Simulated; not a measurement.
## Frequency calculation of HfF₄

System: HfF₄.
Method: RHF/def2-SVPD.

Figures and captions count atoms from 1; the log counts them from 0 in places.

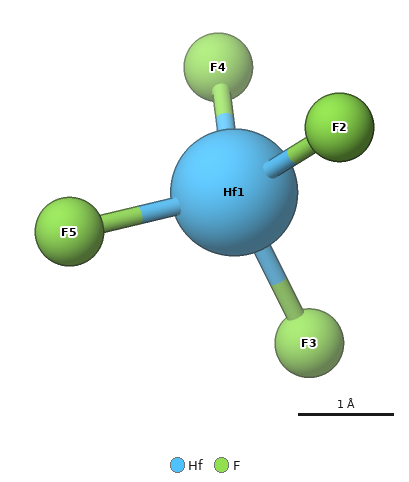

Fig. 1: The structure (ball-and-stick view, seen at a tilt; atoms are numbered from 1 in the order of the input). Sticks mark near contacts. Bond lengths as drawn: F–Hf 1.91 Å.

## The input
```yaml
crystal:
  periodic: [false, false, false]
  atoms:
    - { symbol: Hf, position_ang: [2.0e-06, 0.0, -3.0e-06] }
    - { symbol: F, position_ang: [0.009526, -0.016095, 1.914848] }
    - { symbol: F, position_ang: [1.802231, 0.009427, -0.647227] }
    - { symbol: F, position_ang: [-0.909318, 1.566829, -0.620645] }
    - { symbol: F, position_ang: [-0.90243, -1.56015, -0.646973] }
basis:
  gaussian: { orbitals: def2-SVPD }
hamiltonian:
  xc: hf
phonons: {}
```

Machine: 1 thread of Arm Neoverse N1, 98 GiB of memory available, shared host.

Launched with:
```bash
dft run input.yaml --threads 1 --pin off --max-ram 2560MiB --backend cpu --events-out ev --progress --plain --runs-dir out
```

## Output
```
Engine: dft, aarch64-unknown-linux-gnu
Functional definition: HF
  exchange = exact_x
  correlation = 0
1263 factors; integrals over basis functions are off by at most 2.5e-4 eV
mean field evaluation 1: about -12110.4172 eV, gradient 6.0e1 eV
mean field evaluation 2: about -12110.4955 eV, gradient 6.1e1 eV
mean field evaluation 4: about -12116.6407 eV, gradient 1.6e0 eV
mean field evaluation 8: about -12116.6752 eV, gradient 6.9e-2 eV
mean field -12116.67517862 eV, -445.2795998369 hartree, gradient 4.2e-5 eV, S^2 0.000000; 0 other end points of the search recorded, 0 dependent functions left out
the calculation of the forces begins
reference -12116.67517862 eV, -445.2795998369 hartree; 24, 24 occupied and 103, 103 virtual orbitals, 1263 factors
these checks for a lower state are left out or cut short: stability, starts, cluster_reference, orbital_swaps, neighbouring_geometries, increment
1263 factors; integrals over basis functions are off by at most 2.5e-4 eV
mean field evaluation 16: about -12116.6726 eV, gradient 1.2e0 eV
mean field -12116.67504028 eV, -445.2795947531 hartree, gradient 1.4e-6 eV, S^2 0.000000; 0 other end points of the search recorded, 0 dependent functions left out
[... from here on the field's lines of each further geometry are left out, up to the last ...]
the calculation of the forces begins
reference -12116.67517028 eV, -445.2795995304 hartree; 24, 24 occupied and 103, 103 virtual orbitals, 1263 factors
these checks for a lower state are left out or cut short: stability, starts, cluster_reference, orbital_swaps, neighbouring_geometries, increment
1263 factors; integrals over basis functions are off by at most 2.5e-4 eV
mean field -12116.67517017 eV, -445.2795995263 hartree, gradient 1.4e-6 eV, S^2 0.000000; 0 other end points of the search recorded, 0 dependent functions left out
the calculation of the forces begins
reference -12116.67517017 eV, -445.2795995263 hartree; 24, 24 occupied and 103, 103 virtual orbitals, 1263 factors
Total energy: -12116.67517862 eV, -445.2795998369 hartree
Atom 0 at     0.000002     0.000000    -0.000003 Å, force    -0.000011    -0.000018    -0.000055 eV/Å
Atom 1 at     0.009526    -0.016095     1.914848 Å, force    -0.000003    -0.000005     0.000033 eV/Å
Atom 2 at     1.802231     0.009427    -0.647227 Å, force    -0.000035    -0.000006     0.000002 eV/Å
Atom 3 at    -0.909318     1.566829    -0.620645 Å, force     0.000012    -0.000033     0.000001 eV/Å
Atom 4 at    -0.902430    -1.560150    -0.646973 Å, force     0.000036     0.000063     0.000018 eV/Å
Dipole moment:    -0.000002    -0.000004    -0.000005 e Å
Vibrations: 166.28 166.29 169.82 169.82 169.82 673.14 673.14 673.14 688.24 cm⁻¹, zero-point energy 0.220054 eV
```

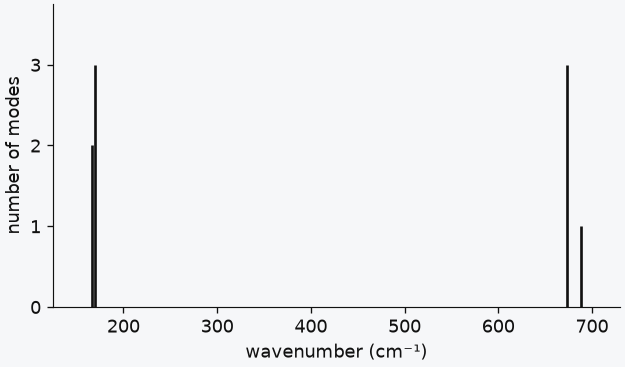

Fig. 2: Harmonic vibrational wavenumbers from the force constants; neighbouring modes closer than 3 cm⁻¹ are counted in one stick. 9 modes from 166 to 688 cm⁻¹, none imaginary.

## Results in brief

```csv
quantity,value
outcome,converged
total energy,−12116.6752 eV
mean-field energy,−12116.6752 eV
largest force (length of the vector),under 0.001 eV/Å
wall time,96 s
peak memory,0.28 GiB
```
